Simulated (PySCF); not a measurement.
**C5H8O2, SMILES `COC(=O)C(C)=C`: what the electrons do**

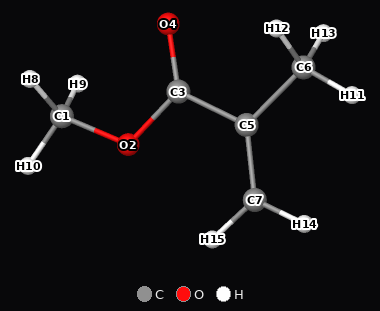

The molecule, with its atoms numbered as below. No frequency check shows the geometry to be a minimum.

Geometry (Å), atoms numbered from 1:

```
C1      -2.5301   -0.1608    0.0001
O2      -1.1938   -0.6378    0.0014
C3      -0.2382    0.3058    0.0002
O4      -0.4853    1.4872   -0.0012
C5       1.1382   -0.2592    0.0001
C6       2.2262    0.7667    0.0016
C7       1.3508   -1.5707   -0.0009
H8      -2.7170    0.4494    0.8855
H9      -2.7161    0.4474   -0.8889
H10     -3.1672   -1.0414    0.0007
H11      3.2049    0.2961   -0.0021
H12      2.1297    1.4071    0.8756
H13      2.1306    1.4052   -0.8760
H14      2.3490   -1.9758   -0.0004
H15      0.5373   -2.2742   -0.0022
```

Part 1: Bonding charge

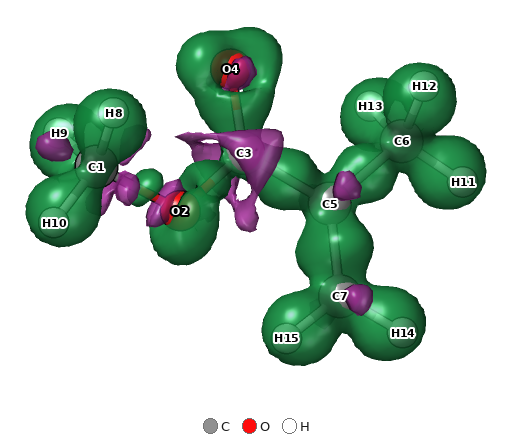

Deformation density (molecule less spherical, spin-averaged free atoms at the same positions), surfaces at ±0.11 e/Å³; green: gain, purple: loss.

Level of theory: LDA (SVWN)/aug-cc-pVDZ (PySCF), at a geometry from GFN2-xTB.

**How much density has each bond gained at its critical point, relative to the free atoms?**

The five largest and four smallest: C1–H10: +0.71 e/Å³ at the bond critical point (bond length 1.09 Å). C7–H15: +0.71 e/Å³ at the bond critical point (bond length 1.07 Å). C1–H8 and C1–H9: +0.70 e/Å³ at the bond critical point (bond length 1.09 Å). C7–H14: +0.69 e/Å³ at the bond critical point (bond length 1.08 Å). C5–C7: +0.66 e/Å³ at the bond critical point (bond length 1.33 Å). C3–C5: +0.51 e/Å³ at the bond critical point (bond length 1.49 Å). C5–C6: +0.44 e/Å³ at the bond critical point (bond length 1.50 Å). O2–C3: +0.23 e/Å³ at the bond critical point (bond length 1.34 Å). C1–O2: +0.01 e/Å³ at the bond critical point (bond length 1.42 Å); up to 0.6 Å beside the axis the gain reaches +0.26 e/Å³. In all, 3.2 electrons gather in the regions of gain relative to the promolecule. A small or negative value marks a very polar bond, one between electron-rich atoms, whose free-atom densities already overlap strongly, a long bond to a heavier atom, or a closed-shell contact such as a hydrogen bond.

**Where do the Hirshfeld charges lie?**

The highest Hirshfeld charge is on C3 (+0.17 e), the lowest on O4 (−0.23 e).

Part 2: Local ionisation energy

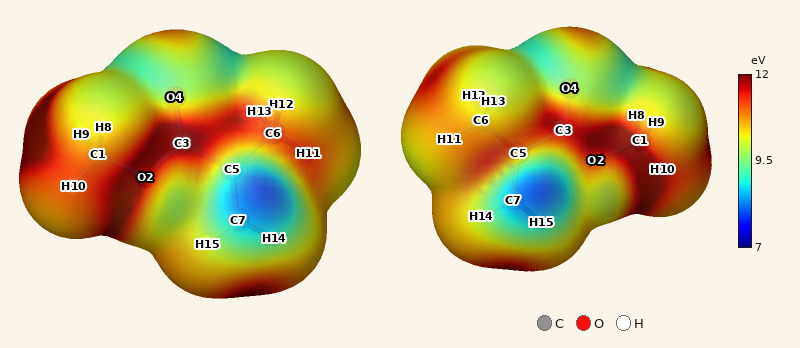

Average local ionisation energy on the surface of electron density 0.001 a.u. (back view left, front view right).

**Where are the most loosely bound electrons on this surface?**

The lowest value is 8.0 eV, off the C5–C7 bond (2.1 to 2.2 Å from its atoms), and at like points elsewhere. Further minima include 9.0 eV, near O4 (1.89 Å) and H13 (2.09 Å); 9.1 eV, about equally far (1.8 Å) from O4 and H9, and at like points elsewhere; 9.8 eV, 1.3 Å from H13. For comparison, the highest occupied orbital lies at −6.6 eV.

Part 3: Excited states

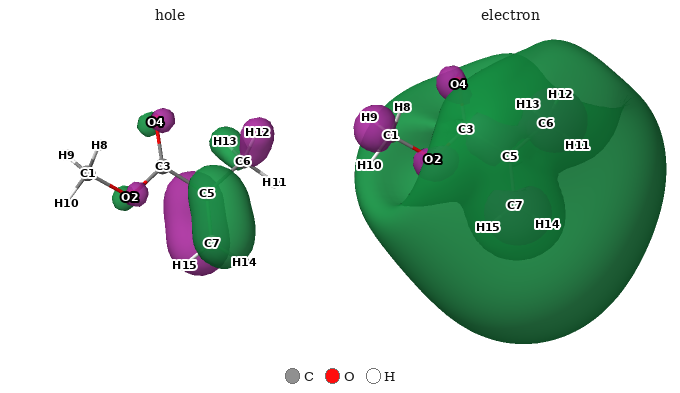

Leading natural transition orbital pair of S₃ (full linear response singlet states); the surfaces enclose about 78 % of each orbital's density.

PySCF calculation, BHandHLYP/6-31+G*, gas phase; geometry: GFN2-xTB.

**Give its energy, strength and character.**

7.38 eV (168 nm), f = 0.026, π → diffuse (Rydberg-like) orbital; the leading pair carries 100 %; hole on C7 (38 %), C5 (32 %) and C6 (6 %), electron on C7 (27 %), C6 (12 %) and C5 (11 %) (atom shares of so diffuse an orbital are rough); their centroids lie 0.7 Å apart. In canonical orbitals it is mainly HOMO → LUMO+1 (76 %). The HOMO–LUMO gap is 8.64 eV.

Part 4: In an electric field

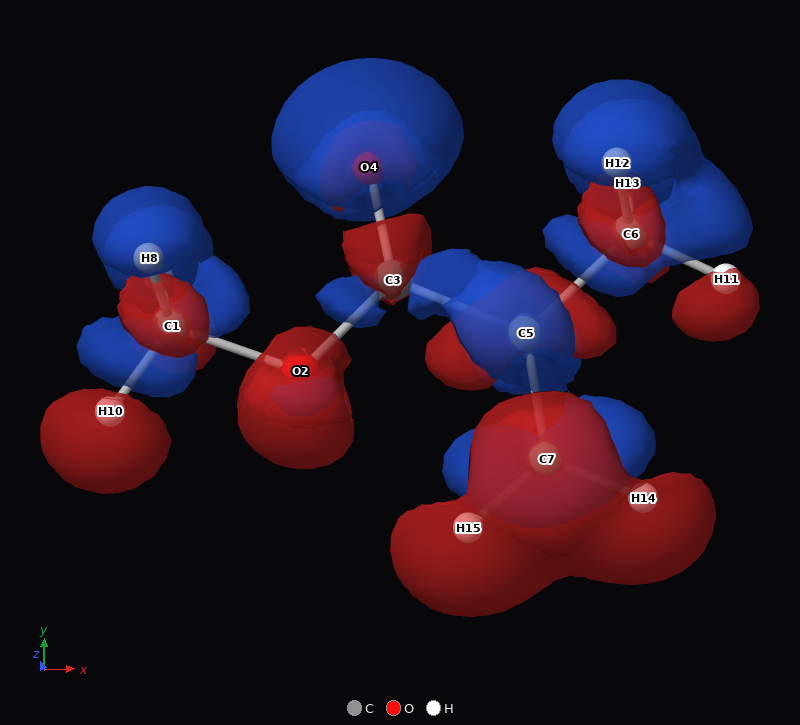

Change of the electron density in a uniform field of 0.41 V/Å, surfaces at ±0.003 e/Å³ (red: gain, blue: loss).

Method: TPSS/def2-SVP; geometry: GFN2-xTB; program: PySCF. A basis without diffuse functions makes polarisabilities too small.

**Along which Cartesian direction does the field point?**

Along +y: electrons gather on the −y side, against the field.

**What dipole is induced, and what polarisability does it imply?**

The induced dipole is 1.44 D (along the field); α along this axis, from the fields in both directions, is 70 bohr³ (10.4 Å³).

**Which atoms gain and lose the most charge?**

Electrons gather most on C7 (Hirshfeld charge changes by −0.026 e) and leave O4 most (+0.029 e); 0.139 electrons are displaced in all.

Part 5: Localised orbitals

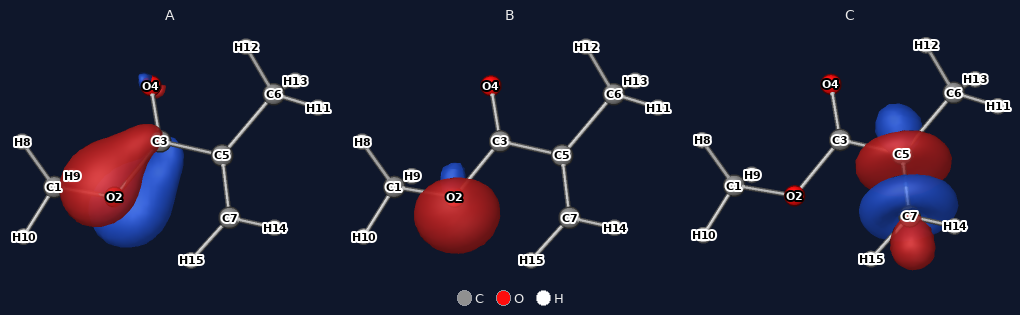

Intrinsic bond orbitals (IBO), occupied and valence-virtual; each surface holds about 80 % of the orbital's density. Energies are diagonal elements of the Fock matrix.

Method: BLYP/def2-SVPD; geometry: GFN2-xTB; program: PySCF.

**Name the orbitals, with their atomic make-up and energies.**

By panel:
- A: lone pair on O2, partly donated to C3 (O2 87 %, C3 9 %; −9.0 eV)
- B: lone pair on O2 (sp1.6-type) (O2 98 %; −12.1 eV)
- C: σ* orbital C7–C5 (C7 50 %, C5 49 %; 15.2 eV)

**How do all the valence pairs divide up?**

20 pairs: 14 σ bonds, 3 lone pairs, 2 two-centre π bonds and 1 strongly polarised pair.

Cost: 4 timed runs behind this (inputs of 15 atoms) took 41 s to 13 min of wall time each, on one thread of Intel Xeon Platinum 8259CL (Skylake/Cascade Lake). The hosts were shared, so the times are rough.
